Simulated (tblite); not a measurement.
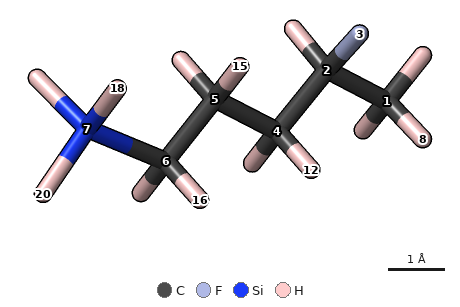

Starting structure of C₅H₁₃FSi. Style: stick. Shown from a free direction.

The calculation used GFN2-xTB geometry optimisation, gas phase (tblite 0.8.0).

```xyz
20

C    -3.1569   -0.4387    1.0195
C    -1.8674    0.3466    1.0045
F    -2.0652    1.5069    0.3497
C    -0.7448   -0.4161    0.3037
C     0.5718    0.3568    0.3480
C     1.6888   -0.4140   -0.3677
Si    3.3586    0.4443   -0.4028
H    -3.4932   -0.6389    0.0028
H    -3.0568   -1.3869    1.5580
H    -3.9574    0.1526    1.5048
H    -1.5778    0.5934    2.0384
H    -1.0306   -0.6076   -0.7303
H    -0.6090   -1.3979    0.8025
H     0.8589    0.5576    1.3798
H     0.4263    1.3424   -0.1402
H     1.3910   -0.6157   -1.3877
H     1.8216   -1.3844    0.1249
H     3.2526    1.7348   -1.1100
H     3.8286    0.6872    0.9941
H     4.3555   -0.4119   -1.0923
```

Question: Predict the outcome.

Answer: The largest move after the best rigid fit is that of H9, 0.076 Å. By element the largest moves are H 0.076 Å, C 0.043 Å, Si 0.039 Å, F 0.032 Å. Near-neighbour distances that change, for instance: C2–F3 1.347 → 1.387 Å, Si7–H19 1.494 → 1.465 Å, C6–Si7 1.878 → 1.902 Å, C1–H10 1.107 → 1.087 Å. Among the angles between lasting bonds that change: C5–C6–Si7 115.2° → 112.8°, F3–C2–H11 107.6° → 105.2°, C2–C1–H9 112.2° → 109.9°. Over 48 geometry steps the energy falls by 0.083 eV. The run took 0.51 s on 1 thread of Arm Neoverse N1 (shared host).

The structure at the end:

```xyz
20

C    -3.1718   -0.4253    1.0343
C    -1.8555    0.3366    1.0035
F    -2.0628    1.5378    0.3411
C    -0.7410   -0.4281    0.2961
C     0.5906    0.3224    0.3298
C     1.6967   -0.4478   -0.3839
Si    3.3589    0.4758   -0.3796
H    -3.4784   -0.6822    0.0231
H    -3.0588   -1.3361    1.6148
H    -3.9464    0.1898    1.4856
H    -1.5452    0.6166    2.0194
H    -1.0383   -0.5950   -0.7417
H    -0.6305   -1.4008    0.7797
H     0.8778    0.4958    1.3703
H     0.4566    1.2978   -0.1420
H     1.3874   -0.6434   -1.4129
H     1.8123   -1.4246    0.0918
H     3.2071    1.7577   -1.0691
H     3.7776    0.7090    1.0045
H     4.3584   -0.3452   -1.0651
```

The end point in the same view:

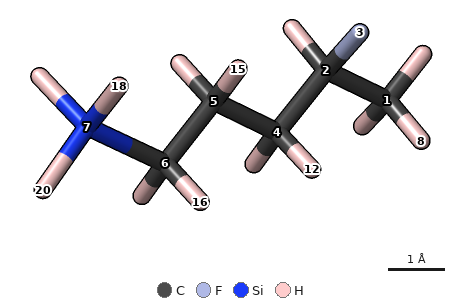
